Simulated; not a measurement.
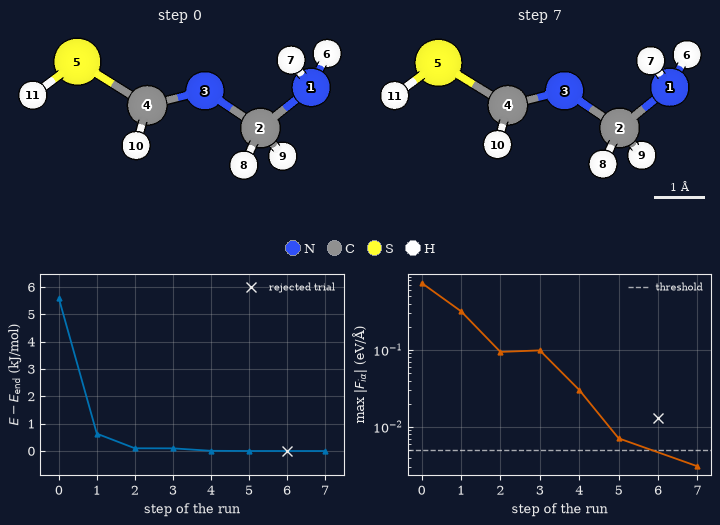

First and last geometry of a relaxation of C2H6N2S, with the history of the run. The picture is a ball-and-stick view, seen face on.

The start comes from PBE-D4/def2-SVP.

All numbers below come from RKS PBE0-D4/def2-TZVP. Settings: force threshold 0.005 eV/Å; at most 150 steps.

Question: Read the history and describe the run.

Answer: It converged. The largest move after the best rigid fit is that of H11, 0.036 Å. Largest moves by element: H 0.036 Å, S 0.033 Å, N 0.029 Å, C 0.017 Å. Near-neighbour distances that change, for instance: C4–S5 1.774 → 1.753 Å, S5–H11 1.362 → 1.342 Å, C2–H8 1.120 → 1.101 Å, C2–H9 1.113 → 1.094 Å. The energy falls by 5.59 kJ/mol in 6 accepted moves (7 points after the start). Largest force component: 0.74 eV/Å at the start, 0.0031 eV/Å at the end. The line search rejected the trial step at point 6 of the run, counted from 0.

```json
{"step": "0", "E − E(0), kJ/mol": "0.00", "largest force component, eV/Å": "0.7432", "note": ""}
{"step": "1", "E − E(0), kJ/mol": "-4.96", "largest force component, eV/Å": "0.3185", "note": ""}
{"step": "2", "E − E(0), kJ/mol": "-5.49", "largest force component, eV/Å": "0.0943", "note": ""}
{"step": "3", "E − E(0), kJ/mol": "-5.49", "largest force component, eV/Å": "0.0987", "note": ""}
{"step": "4", "E − E(0), kJ/mol": "-5.58", "largest force component, eV/Å": "0.0302", "note": ""}
{"step": "5", "E − E(0), kJ/mol": "-5.59", "largest force component, eV/Å": "0.0071", "note": ""}
{"step": "6", "E − E(0), kJ/mol": "-5.59", "largest force component, eV/Å": "0.0130", "note": "rejected"}
{"step": "7", "E − E(0), kJ/mol": "-5.59", "largest force component, eV/Å": "0.0031", "note": ""}
```

Timing: a run of the PBE0-D4/def2-TZVP relaxation behind this (11 atoms in its input) took 20 s (wall time) on 4 threads of Arm Neoverse V2. The command was `dft run in.yaml --threads 4 --pin off --events-out ev --progress --plain --max-ram 10444MiB`. The host was shared with other jobs. The program was a development build.
